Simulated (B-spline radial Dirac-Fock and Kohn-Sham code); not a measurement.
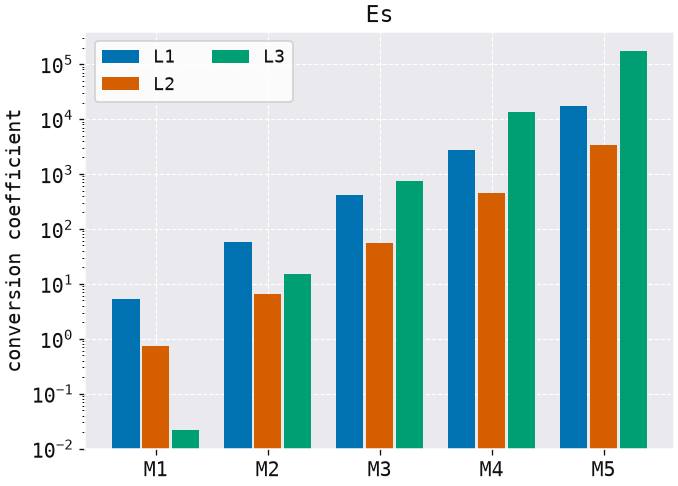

Internal conversion coefficients by shell for magnetic multipoles at a transition energy of 107 keV (K and L shells). It refers to einsteinium (Z = 99). Method: a Dirac–Hartree–Slater potential of the neutral atom, no hole, surface-current nucleus (computed with a B-spline radial atomic code).

> How does the sum of the shells shown change with multipole order?

From 5.95 for M1 to 194000 for M5.

> What are the L1 : L2 : L3 ratios for M5?

0.102 : 0.0198 : 1.

> Which of the shells shown converts most for M5?

L3, with α = 173000 out of 194000 for those shown.
